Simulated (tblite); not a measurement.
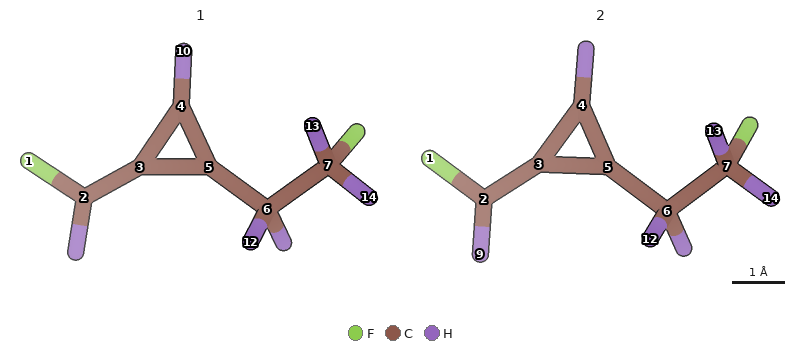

Two geometries of C$_{6}$H$_{6}$F$_{2}$, drawn at one scale. One is the start of a relaxation, the other its converged end. Style: stick. Shown at a tilt.

Computed with tblite 0.8.0, GFN2-xTB geometry optimisation, gas phase. 

### Which one is relaxed?

Structure 1 is the relaxed one. An F atom moves most after the best rigid fit: 0.19 Å. Largest moves by element: F 0.19 Å, H 0.15 Å, C 0.06 Å. Near-neighbour distances that change, for instance: C–C 1.507 → 1.467 Å, C–H 1.099 → 1.062 Å, C–H 1.125 → 1.095 Å, C–F 1.393 → 1.372 Å. Bond angles that change, for instance: F–C–H 120.7° → 112.0°, F–C–C 114.7° → 121.3°, C–C–C 158.9° → 153.2°. The energy falls by 20.7 kJ/mol in 48 geometry steps.

The GFN2-xTB geometry optimisation behind this (14 atoms in its input) needed 0.4 s (wall time) on one thread of Arm Neoverse N1, with a peak memory of 0.18 GiB. The host was shared with other jobs.
